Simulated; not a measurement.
Single-point calculation of Nb2N

System: Nb2N (slab, 3 atoms in the cell).
Method: DFT PBE+D3(BJ), scalar-relativistic, plane waves, PAW, no spin polarisation.

Figures and captions count atoms from 1; the log counts them from 0 in places.

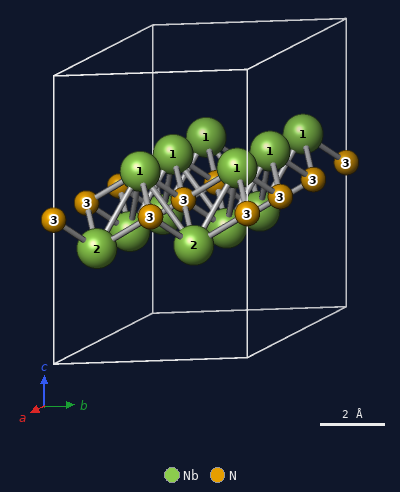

Fig. 1: The input geometry (ball-and-stick view of the 3 × 2 repeat of the cell, with the vacuum cut short, seen slightly off an axis; atoms are numbered from 1 in the order of the input).

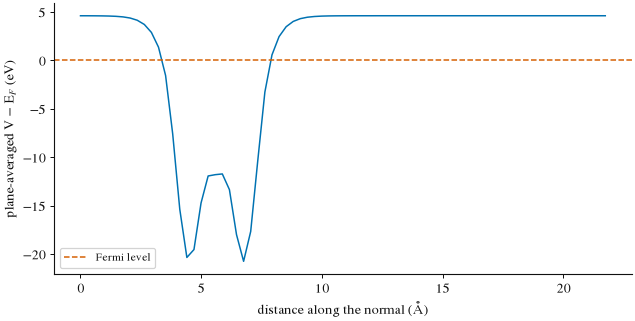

Fig. 2: Plane average of the electrostatic potential energy of an electron across the cell, from the Fermi level. The vacuum level lies 4.62 eV above the Fermi level.

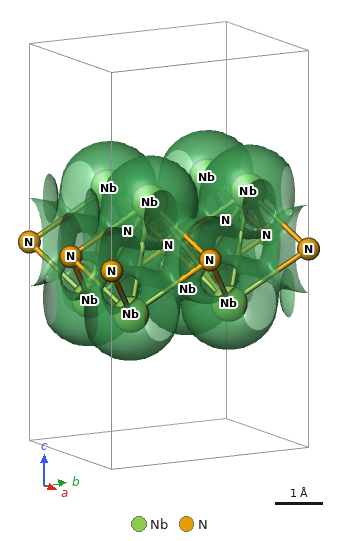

Fig. 3: Isosurface of the valence pseudo-density at 0.5 e/Å³ (green), seen slightly off an axis. Sticks mark near contacts. At this value the density is joined into sheets; it holds about 75 % of the electrons treated as valence (semicore included). It is pinched off along the Nb–Nb (2.89 Å) contacts. On the grid the lowest density along these lines, outside the cores, is 0.65 e/Å³ (Nb–N, 2.13 Å) and 0.3 e/Å³ (Nb–Nb, 2.89 Å). Core electrons are frozen (PAW), so the fields are smoothed inside the atomic spheres.

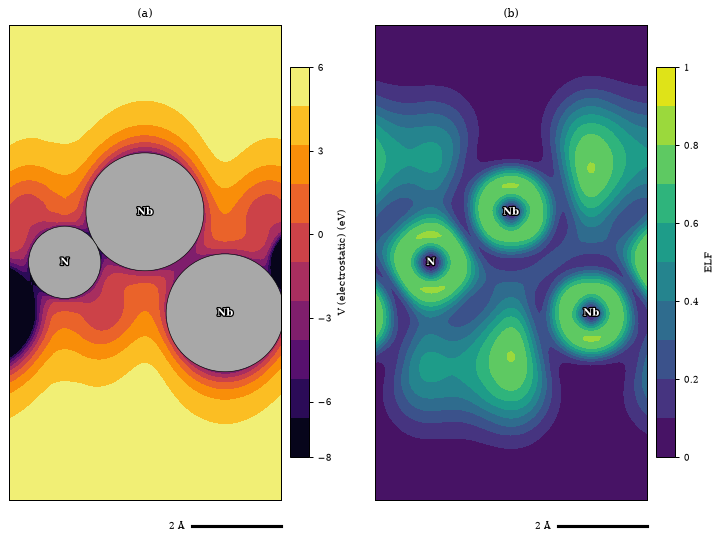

Fig. 4: (a) electrostatic potential energy of an electron; (b) ELF on the (110) plane of the calculation cell, a cut from vacuum to vacuum. Grey discs, where drawn, cover atomic cores. The section cuts through Nb and N sites. Nb–N (2.13 Å): the ELF peaks at about 0.80 in the valence shell of N, 0.6 Å from its nucleus, and drops to about 0.20 between the two atoms (no shared pair; the contact is polar). Nb–Nb (2.89 Å): the ELF is about 0.25 at the midpoint (no shared electron pair). The strong features right at Nb lie inside the PAW spheres (semicore, d or f shells) and say nothing about bonding.

These pictures come from the run below.

The input:
```yaml
crystal:
  lattice:
    - [3.115169428, 0.0, 0.0]
    - [-1.557584714, 2.6978158617, 0.0]
    - [0.0, 0.0, 22.0294290954]
  atoms:
    - { symbol: Nb, position: [0.3333333333, 0.6666666667, 0.3070762532] }
    - { symbol: Nb, position: [0.6666666667, 0.3333333333, 0.2042722024] }
    - { symbol: "N", position: [0.0, 0.0, 0.2556742278] }
basis:
  ecutwfc: 420
kpoints:
  mp_grid: { grid: [12, 12, 1] }
hamiltonian:
  xc: pbe
  dispersion: d3bj
scf:
  occupations: { method: gaussian, width: 0.1 }
output:
  forces: true
  eigenvalues: true
  write_density: true
  write_potential: true
  elf: true
  volumetric_format: npy
efield:
  axis: 3
  dipole_correction: true
  ramp_width: 0.04
```

Run as:
```bash
dft run input.yaml --threads 1 --pin off --max-ram 3072MiB --backend cpu --events-out ev --progress --plain --runs-dir out
```

Output:
```
Engine: dft, x86_64-unknown-linux-gnu
Pseudopotentials: kind: paw
Pseudopotential: Nb, paw, valence charge 13, recommended cutoff 420 eV (normal), Nb.paw
Pseudopotential: N, paw, valence charge 5, recommended cutoff 420 eV (normal), N.paw
Functional definition: PBE
  parameter kappa = 0.804
  parameter beta = 0.06672455060314922
  exchange = pbe_x(kappa = kappa, mu = beta*pi^2/3)
  correlation = pbe_c(beta = beta)
Crystal: 3 atoms, lattice volume = 185.139 Å³
Basis set: ecut = 420 eV, 3577 PW (Γ), exchange–correlation on 48×48×300 points (8 copies of the dense FFT grid, shifted against one another)
Bands: 20, of which v1, the nominal top of the filled ones, is band 16 counted from 1 (15 counted from 0)
Symmetry: 6 space group operations
k-points: 19 of 144 (time reversal used)
Non-local potential: Nb, projectors of the file, l = 0: 3, l = 1: 2, l = 2: 2, l = 3: 1
Non-local potential: N, projectors of the file, l = 0: 2, l = 1: 2, l = 2: 1
PAW form: soft (Blöchl's): semilocal exchange-correlation on the pseudo side does not see the compensation charge
PAW one-centre angular grid: Nb, 590 points (default); XC on 64 Gauss nodes
PAW one-centre angular grid: N, 110 points (default); XC on 64 Gauss nodes
Initial density: superposition of atomic densities (neutral atoms: chi_scale 0, normalization atom), corrected by the library's trained network
Initial wavefunctions: pseudopotential atomic-orbital guess
Functional: x = pbe(κ = 0.804, μ = 0.2195149727645171), c = pbe(β = 0.06672455060314922)
SCF iter   1: F=—  HF=-9489.234307 eV  |F-HF|=—  |Δ(HF+E_count)|=         —  Δρ=5.61e-3  dr2=4.82e-2  ethr=1.77e-3  p=0.000 e·Å  D=1.89e-7 V/Å  ΔV_dip=-0.00 eV  dr2_dipole=5.77e-8  V_vac-E_F(+/−)=4.65/4.65 eV  ⟨swp⟩=7.9  Hψ=2277  notcnv=0
efield: sawtooth ramp at fractional position 0.7357 (placed from the atoms, in the widest stretch of the axis that holds none; the zero of the levels goes with the place), width 0.0400; the density the first Hamiltonian is built on has a dipole p = 0.000 e·Å; the dipole correction subtracts the counter field D = 1.89e-7 V/Å, which shifts the + side's vacuum level by -0.00 eV against the − side's; the planar-averaged density in the ramp window peaks in size at 6.5e-6 e/Å³
preconditioner: auto → LDOS  [insulator: Δε(μ)=0.143 eV  Ē_g=7.022 eV  σ=0.100 eV  W_gap=0.61  n_scr=14 (ndim 8)  ℏωp=10.6 eV  f_vac=0.689  D(μ)=1.34/eV (n_scr^D=8)  ε∞_Penn≈3.3  β→1.0]
SCF iter   2: F=—  HF=-9489.234537 eV  |F-HF|=—  |Δ(HF+E_count)|=   2.30e-4  Δρ=2.79e-3  dr2=1.51e-2  ethr=1.56e-4  p=-0.000 e·Å  D=-1.76e-5 V/Å  ΔV_dip=0.00 eV  dr2_dipole=2.09e-8  V_vac-E_F(+/−)=4.66/4.66 eV  ⟨swp⟩=2.1  Hψ=764  notcnv=0  defer=4
SCF iter   3: F=—  HF=-9489.232933 eV  |F-HF|=—  |Δ(HF+E_count)|=   1.60e-3  Δρ=1.34e-3  dr2=3.35e-3  ethr=4.86e-5  p=0.000 e·Å  D=5.95e-6 V/Å  ΔV_dip=-0.00 eV  dr2_dipole=1.98e-8  V_vac-E_F(+/−)=4.62/4.62 eV  ⟨swp⟩=2.0  Hψ=546  notcnv=0  defer=4
SCF iter   4: F=—  HF=-9489.232402 eV  |F-HF|=—  |Δ(HF+E_count)|=   5.31e-4  Δρ=3.93e-4  dr2=3.23e-4  ethr=1.08e-5  p=-0.000 e·Å  D=-7.99e-6 V/Å  ΔV_dip=0.00 eV  dr2_dipole=5.82e-9  V_vac-E_F(+/−)=4.62/4.62 eV  ⟨swp⟩=2.1  Hψ=489  notcnv=0  defer=4
SCF iter   5: F=—  HF=-9489.232358 eV  |F-HF|=—  |Δ(HF+E_count)|=   4.46e-5  Δρ=8.48e-5  dr2=1.31e-5  ethr=1.04e-6  p=-0.000 e·Å  D=-8.87e-7 V/Å  ΔV_dip=0.00 eV  dr2_dipole=7.50e-9  V_vac-E_F(+/−)=4.62/4.62 eV  ⟨swp⟩=2.3  Hψ=601  notcnv=0  defer=4
SCF iter   6: F=—  HF=-9489.232273 eV  |F-HF|=—  |Δ(HF+E_count)|=   8.47e-5  Δρ=1.35e-5  dr2=5.40e-7  ethr=4.23e-8  p=0.000 e·Å  D=5.50e-7 V/Å  ΔV_dip=-0.00 eV  dr2_dipole=2.47e-9  V_vac-E_F(+/−)=4.62/4.62 eV  ⟨swp⟩=2.4  Hψ=614  notcnv=0  defer=4
SCF iter   7: F=-9489.232273 eV  HF=-9489.232273 eV  |F-HF|=1.02e-8  |Δ(HF+E_count)|=   1.17e-8  Δρ=4.02e-6  dr2=4.24e-8  ethr=3.23e-10  p=-0.000 e·Å  D=-8.61e-7 V/Å  ΔV_dip=0.00 eV  dr2_dipole=7.79e-10  V_vac-E_F(+/−)=4.62/4.62 eV  ⟨swp⟩=15.2  Hψ=3640  notcnv=0
SCF 1 converged in 7 iterations: F = -9489.232273 eV  dr2 = 4.24e-8
  greatest PAW one-centre occupation: 0.998 electrons in one spin orbital (limit 2), on the Nb atom at site 0 (counted from 0), in its partial waves of l = 0
WARN: The input density's exchange-correlation potential varies sharply where the density is thin. Do not read a vacuum level from v_tot or v_xc, or from such a field of the output density. On a cell that repeats whose density bears no net charge and no dipole along the vacuum's axis use v_es (v_loc + v_h of the components); under efield.dipole_correction with no amplitude use v_es + v_field, which holds any external_charges[].barrier, or the levels of the report's work_function block, which leave it out; under a non-zero efield.amplitude the vacuum is tilted and has no level; on a cell that repeats and bears such a dipole with no correction it is tilted too, and efield.dipole_correction with no amplitude gives each side of its ramp a level where efield: is served; in a cell that repeats whose density bears a net charge (total_charge, or a fill off its count) it is curved and has none; of a slab under crystal.periodic whose density bears no net charge use v_es, which has a level on each side, short of where the two are joined; of another it falls or rises all the way out and has none; of a slab beside external_charges read slab_vacuum_level instead, which it has where they leave it neutral. The grid or the basis barely resolves most such structure, and the values can differ between equally converged runs; as a rule a tighter scf.convergence.dr2_threshold does not remove it. Where the density itself ripples (under the LDA too) a higher basis.ecutwfc lessens it. The files hold the spikes' plane waves up to the density's cutoff. Files: v_tot and the like, and their columns of v_z.tsv (output.write_potential); v_xc and the like, and their columns of v_comp_z.tsv (output.write_potential_components); where files of the output density stand in their place, no point of their own thin density is over the threshold below, and this is of outcome.potential() and, of a run that writes arrays (npy), the arrays of these names. Measured: with its Gaussian average of σ = 0.25 Å subtracted twice, the exchange-correlation potential is over 0.1 eV at 49 of the grid points where the equally averaged density (valence and model cores) is under 1e-3 e/Å³, and 0.186 eV at the most among them, at an averaged density of 4.2e-7 e/Å³. See output.write_potential in the manual, Limitations
SCF converged after 7 iterations
Free energy (F): -9489.232273 eV
Harris-Foulkes:  -9489.232273 eV  (|F-HF|=1.02e-8)
Internal energy: -9489.224419 eV  (E = F + TS)
E sigma→0 (E₀):  -9489.228346 eV
Entropy (-TS):   -0.007854 eV (-2.618 meV/atom)
Fermi energy:    0.571139 eV
Dipole field:    D = 0.000038 V/Å  (p = 0.000039 e·Å, saw-weighted, corrected)
Work function:   Φ+ = 4.6194 eV   Φ− = 4.6203 eV
Levels:          The Fermi level and band energies are counted from a zero that moves with the ramp; work functions are not
--- Per-component energies (eV) ---
  E_band       = -664.961839
  E_kinetic    = 920.117116
  E_local      = -27148.701606  (includes V_loc(G=0)·N_el)
  E_nonlocal   = 284.198941
  E_hartree    = 13006.844744
  E_xc         = -410.153633
  E_vxc        = -501.007731  (∫ρ·V_xc dr)
  E_paw        = -6273.521731  (= ΣΔE_a)
  E_vpaw       = -233.270725  (= ΣTr[D̂ρ^β])
  E_aug_tail   = 0.000112  (compensation charges beyond the density's cutoff)
  E_efield     = 0.000000  (sawtooth field / dipole correction)
  E_vefield    = 0.000000  (∫n·V_field dr)
  E_ewald      = 10132.952524
  E_disp       = -0.960886  (pairwise vdW)
  E_smearing   = -0.007854  (= −TS)
  E_closure    = 0.000000  (closes the sum)
  Σ components = -9489.232273   (vs F -9489.232273, Δ=0.00e0)
--- Forces (eV/Å), atoms counted from 1 ---
  atom   1  Nb     0.00000000     0.00000000     0.06787433
  atom   2  Nb    -0.00000000    -0.00000000    -0.06791248
  atom   3  N     -0.00000000    -0.00000000    -0.00000336
  max |Σ_I F_I| component: 4.15e-5 eV/Å
--- Band table (eV; the first three rows and the last of 19) ---
  k-point 0: bands = ["-55.0119", "-54.8526", "-31.6776", "-30.7683", "-30.7283", "-30.7283", "-30.6124", "-30.6124", "-15.8779", "-7.1596", "-5.8923", "-5.8923", "-1.0794", "-0.3332", "-0.3332", "-0.1118", "-0.0596", "1.5652", "1.5652", "2.0312"]
  k-point 1: bands = ["-55.0039", "-54.8493", "-31.6651", "-30.8320", "-30.7486", "-30.7229", "-30.6509", "-30.6141", "-15.8460", "-7.0076", "-6.0096", "-5.8583", "-0.9099", "-0.7668", "-0.2066", "-0.0617", "-0.0246", "1.1895", "1.5074", "2.3919"]
  k-point 2: bands = ["-54.9815", "-54.8409", "-31.6335", "-30.9817", "-30.7987", "-30.7636", "-30.7185", "-30.6238", "-15.7715", "-6.6490", "-6.2103", "-5.7793", "-1.4581", "-0.6847", "-0.3756", "0.1384", "0.3144", "1.3069", "1.5901", "2.3535"]
  k-point 18: bands = ["-54.8370", "-54.8370", "-31.4570", "-31.3793", "-31.3793", "-31.0038", "-30.8123", "-30.8123", "-15.5912", "-6.1627", "-6.1627", "-5.2420", "-0.9485", "-0.8804", "-0.8803", "0.8619", "1.7467", "1.7467", "3.4281", "3.4281"]
```

Results in brief:

| quantity | value |
| --- | --- |
| outcome | converged |
| electrons treated | 31 |
| free energy | −9489.2323 eV |
| work function, top face | 4.62 eV |
| work function, bottom face | 4.62 eV |
| Fermi energy | 0.571 eV |
| gap on the k-point mesh | none (metallic) |
| work function (upper face) | 4.62 eV |
| largest force (length of the vector) | 0.068 eV/Å |
| hardware | 1 thread of Intel Xeon @ 2.50GHz (Skylake/Cascade Lake), 32 GiB of memory available, shared host |
| wall time | 8.4 s |
| peak memory | 0.45 GiB |

Remarks:

The program warns: the exchange-correlation potential is rough where the density is thin. The cell holds an odd number of electrons but the run has no spin polarisation, so it comes out as a metal.
